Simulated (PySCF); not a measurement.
**Geometry relaxation, with input and output: C₃H₇I**

System: C₃H₇I (gauche-1-Iodopropane), SMILES CCCI.
Method: PBE0-D3(BJ)/def2-SVP geometry optimisation, gas phase (PySCF 2.14.0).

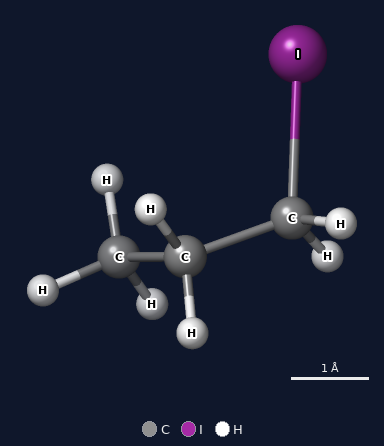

Fig. 1: The starting structure (ball-and-stick view, seen at a tilt).

Input
```
{"job": {"xc": "PBE0", "basis": "def2-SVP", "d3": "d3bj", "grid": 1, "maxiter": 30, "shake": 0.01, "kind": "geom"}, "charge": 0, "multiplicity": 1}
C     -1.120120     0.586930     0.122610
C     -0.256130    -0.622330     0.010700
C      1.166370    -0.281010    -0.335920
I      2.227910     0.792680     1.259680
H     -2.171050     0.313240     0.307880
H     -1.122990     1.186760    -0.811360
H     -0.798120     1.257570     0.927510
H     -0.271910    -1.176710     0.942530
H     -0.628010    -1.264930    -0.762630
H      1.244620     0.361650    -1.192390
H      1.767540    -1.179680    -0.484280
```

The first line tells a small driver script what to run in PySCF; the rest is the geometry in Å.

Machine: 1 CPU thread, shared host.

Launched with:
```bash
OMP_NUM_THREADS=1 python <driver script> task.json out
```

Log
```
step   0  E = -416.02126512  max force = 0.018857
step   1  E = -416.02390222  max force = 0.004009
step   2  E = -416.02396565  max force = 0.000784
step   3  E = -416.02396863  max force = 0.000196
optimisation converged
```

Trajectory as extended XYZ (Å, eV, eV/Å), 4 frames, from step=0 to step=3
```
11
Properties=species:S:1:pos:R:3:forces:R:3 step=0 energy=-11320.51524
C    -1.1201    0.5869    0.1226   -0.9697   0.7324  -0.3303
C    -0.2561   -0.6223    0.0107    0.7262   0.8502   0.4766
C     1.1664   -0.2810   -0.3359    0.3202  -0.5344   0.8404
I     2.2279    0.7927    1.2597   -0.1653  -0.1487  -0.2549
H    -2.1711    0.3132    0.3079    0.0225   0.0201   0.0914
H    -1.1230    1.1868   -0.8114    0.0848  -0.1619   0.1622
H    -0.7981    1.2576    0.9275    0.0599   0.0359   0.1571
H    -0.2719   -1.1767    0.9425   -0.0561  -0.4580   0.4543
H    -0.6280   -1.2649   -0.7626   -0.3428  -0.7780  -0.8229
H     1.2446    0.3617   -1.1924    0.0996   0.5379  -0.7075
H     1.7675   -1.1797   -0.4843    0.2206  -0.0955  -0.0664
11
Properties=species:S:1:pos:R:3:forces:R:3 step=1 energy=-11320.58700
C    -1.3055    0.4961    0.0837    0.1483  -0.0206   0.0122
C    -0.3832   -0.7067   -0.0218   -0.1398  -0.1862  -0.0820
C     1.0482   -0.3898   -0.3851    0.0562   0.2061  -0.1223
I     2.0895    0.7571    1.1376    0.0052  -0.0199  -0.0047
H    -2.3319    0.1864    0.3165   -0.0855  -0.0281   0.0198
H    -1.3283    1.0590   -0.8612   -0.0106   0.0477  -0.0361
H    -0.9694    1.1821    0.8766   -0.0163   0.0065  -0.0057
H    -0.4015   -1.2893    0.9156   -0.0127   0.0131  -0.0371
H    -0.7603   -1.3909   -0.8139    0.0823   0.1083   0.1460
H     1.1248    0.2359   -1.2904   -0.0167  -0.1144   0.1022
H     1.6625   -1.2889   -0.5147   -0.0104  -0.0126   0.0076
11
Properties=species:S:1:pos:R:3:forces:R:3 step=2 energy=-11320.58872
C    -1.3055    0.4948    0.0827    0.0162  -0.0138  -0.0029
C    -0.3831   -0.7075   -0.0210   -0.0362  -0.0262  -0.0200
C     1.0486   -0.3853   -0.3853    0.0291   0.0403   0.0044
I     2.0947    0.7577    1.1352   -0.0056  -0.0081  -0.0078
H    -2.3344    0.1823    0.3137   -0.0035   0.0058  -0.0022
H    -1.3288    1.0622   -0.8616   -0.0024   0.0016   0.0053
H    -0.9741    1.1810    0.8772   -0.0057   0.0011   0.0021
H    -0.4030   -1.2897    0.9152    0.0042   0.0067  -0.0005
H    -0.7539   -1.3905   -0.8094    0.0121   0.0151   0.0184
H     1.1236    0.2324   -1.2910   -0.0092  -0.0167   0.0019
H     1.6606   -1.2864   -0.5127    0.0010  -0.0057   0.0013
11
Properties=species:S:1:pos:R:3:forces:R:3 step=3 energy=-11320.58880
C    -1.3058    0.4935    0.0825    0.0008  -0.0045   0.0006
C    -0.3827   -0.7079   -0.0209   -0.0079   0.0004  -0.0008
C     1.0493   -0.3837   -0.3849    0.0090   0.0027   0.0101
I     2.0939    0.7609    1.1331    0.0001   0.0030   0.0008
H    -2.3353    0.1812    0.3118    0.0012   0.0010  -0.0027
H    -1.3288    1.0624   -0.8608    0.0008   0.0005   0.0006
H    -0.9766    1.1795    0.8781   -0.0019  -0.0009   0.0017
H    -0.4020   -1.2892    0.9157    0.0044   0.0019   0.0038
H    -0.7512   -1.3914   -0.8085   -0.0029  -0.0028  -0.0038
H     1.1224    0.2307   -1.2925   -0.0023  -0.0007  -0.0097
H     1.6617   -1.2850   -0.5107   -0.0012  -0.0005  -0.0006
```

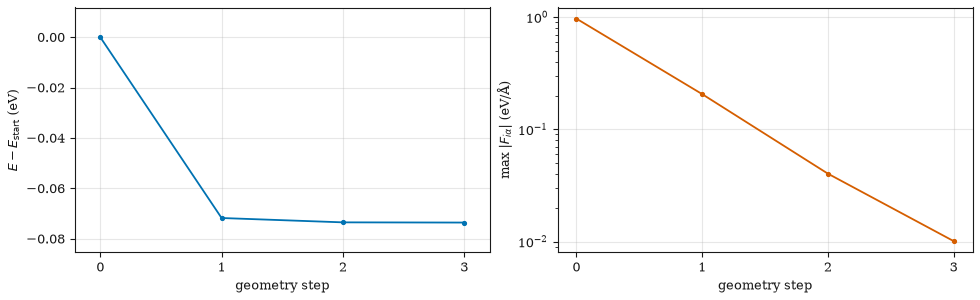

Fig. 2: Progress of the relaxation, step by step (steps are counted from 0).

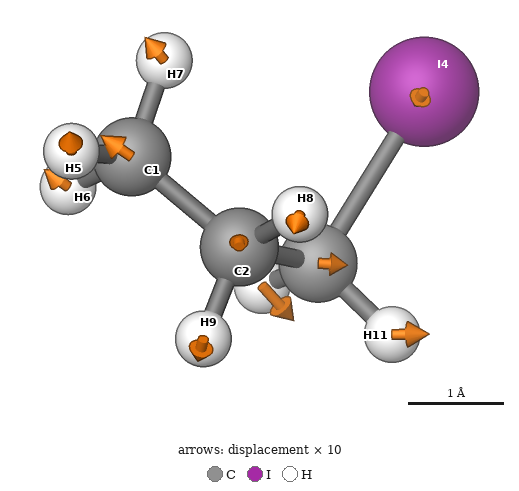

Fig. 3: The starting structure with the displacements as orange arrows, magnified 10 times (ball-and-stick view, seen at a tilt). The two geometries are laid on each other by the best rigid fit. The energy falls by 0.074 eV in 3 geometry steps. The largest force component goes from 0.97 to 0.01 eV/Å. The largest move after the best rigid fit is that of H10, 0.057 Å. Largest moves by element: H 0.057 Å, C 0.041 Å, I 0.029 Å. Among the contacts that change: C2–H9 1.072 → 1.106 Å, C1–C2 1.490 → 1.519 Å, C3–I4 2.197 → 2.169 Å, C3–H10 1.074 → 1.098 Å. Among the angles that change: C1–C2–C3 112.4° → 115.0°, H8–C2–H9 108.0° → 105.9°. (Atoms are counted from 1 in the order of the input.)

Summary

| quantity | value |
| --- | --- |
| outcome | converged |
| total energy | −416.023969 hartree |
| dipole moment | 2.00 D |
| point group | C1 |
| wall time | 18 s |
| peak memory | 0.43 GiB |

Hardware: one thread of Intel Xeon Platinum 8488C. The machine was shared with other jobs.
